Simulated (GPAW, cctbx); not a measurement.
# RbCl: does the functional change the density? PBE, LDA, RPBE and r²SCAN

RbCl (space group Fm3̄m, No. 225), with a = 6.680 Å. The same cell was run with PBE, LDA, RPBE and r²SCAN in GPAW, and the bars show how far three structure factors of the conventional cell lie from those by PBE. The geometry is the one relaxed with PBE. Core electrons are frozen as in free atoms, for r²SCAN as in those by PBE.

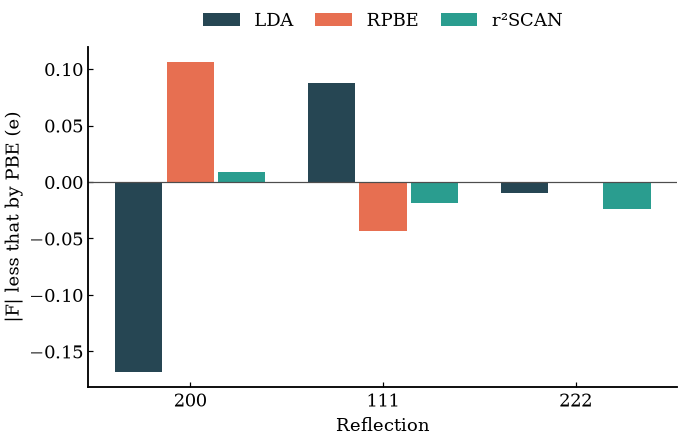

| functional | F(200) (e) | F(111) (e) | F(222) (e) |
| --- | --- | --- | --- |
| PBE | 182.321 | 72.374 | 148.624 |
| LDA | 182.153 | 72.462 | 148.614 |
| RPBE | 182.427 | 72.331 | 148.623 |
| r²SCAN | 182.330 | 72.355 | 148.600 |

The largest difference is −0.168 e, by LDA on 200. For comparison, bonding itself changes |F| of 200 by 1.070 e with PBE, so the choice of functional is a small correction to it.

Unless a measurement is named, the values are calculated.

Wall times of the underlying runs (RbCl), on shared hosts:

| program | run | level | atoms | k-mesh | cutoff | hardware | runs | wall time |
| --- | --- | --- | --- | --- | --- | --- | --- | --- |
| GPAW | SCF and density | PBE | 2 | 5×5×5 | 450 eV | 4 MPI ranks of Arm Neoverse V2 | 1 | 4.6 s |
| cctbx | structure factors | – | – | – | – | 1 thread of Arm Neoverse V2 | 4 | 0.25 to 0.28 s each |
| GPAW | SCF and density | LDA | 2 | 5×5×5 | 450 eV | 4 MPI ranks of Arm Neoverse V2 | 1 | 3.9 s |
| GPAW | SCF and density | RPBE | 2 | 5×5×5 | 450 eV | 4 MPI ranks of Arm Neoverse V2 | 1 | 4 s |
| GPAW | SCF and density | r2SCAN | 2 | 5×5×5 | 450 eV | 4 MPI ranks of Arm Neoverse V2 | 1 | 17 s |

Each time is that of one step. Some steps read the files of earlier runs, which need not all be listed here.
